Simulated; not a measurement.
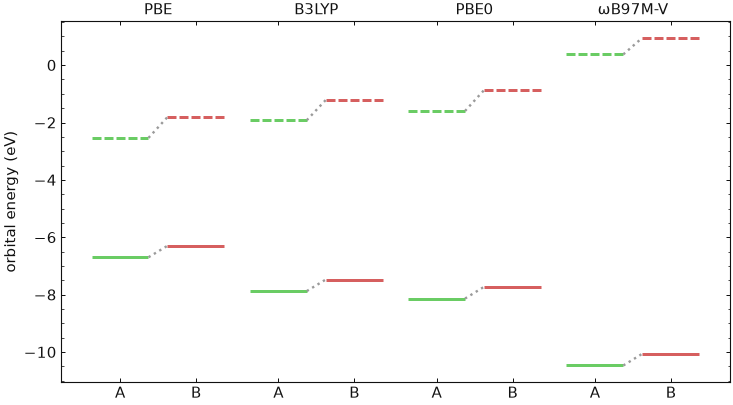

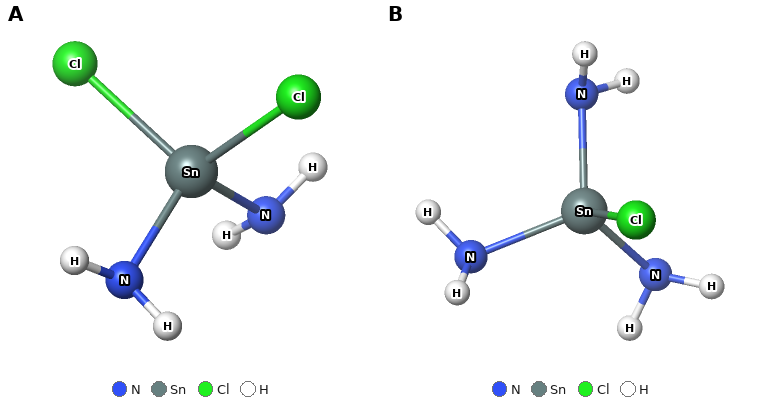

One change: A, SnN₂H₄Cl₂ (SMILES [NH2][Sn]([NH2])([Cl])[Cl]), becomes B, SnN₃H₆Cl (SMILES [NH2][Sn]([NH2])([NH2])[Cl]). Cl on Sn is replaced by NH₂. HOMO (solid) and LUMO (dashed) computed in def2-TZVPP at PBE0-D4/def2-TZVP geometries, both minima by their frequencies, gas phase. Empty levels above zero depend strongly on the basis.

Q: What does the change do to HOMO and LUMO?

A: PBE: the HOMO rises by 0.40 eV, the LUMO rises by 0.73 eV, and the separation goes from 4.16 to 4.49 eV. B3LYP: the HOMO rises by 0.40 eV, the LUMO rises by 0.71 eV, and the separation goes from 5.95 to 6.26 eV. PBE0: the HOMO rises by 0.41 eV, the LUMO rises by 0.73 eV, and the separation goes from 6.54 to 6.85 eV. ωB97M-V: the HOMO rises by 0.41 eV, the LUMO rises by 0.58 eV, and the separation goes from 10.84 to 11.01 eV.

Q: Do the functionals agree on the effect?

A: They agree on the direction for both levels; the HOMO shift lies between 0.40 and 0.41 eV and the LUMO shift between 0.58 and 0.73 eV, while the separations themselves differ by up to 6.7 eV between functionals.

Known limits of this run: core potentials past krypton; spin-orbit coupling is left out, and with Sn it can shift these values.
